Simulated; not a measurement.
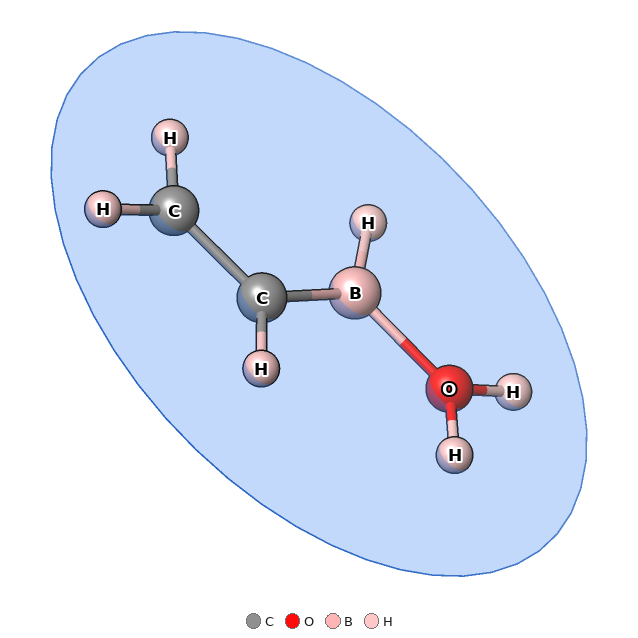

All proper rotation axes (lines) and mirror planes (discs) of the structure are drawn in. Depth is shown by fading: the farther an atom, the more it takes the colour of the background. The species has charge +1 and is a spin singlet. The geometry was computed by an optimisation with PBE-D4/def2-SVP. No frequency run is at hand to confirm it as a minimum.

Question: Name the symmetry elements and the point group.

Answer: It has 1 mirror plane. Point group Cs. The group has 2 operations. The geometry is achiral, and symmetry allows a dipole moment.

Time and hardware: a run of the calculation behind this (10 atoms in its input) needed 1.8 min of wall time on 2 threads of Intel Xeon at 2.5 GHz. The host was shared, and the program was a development build.
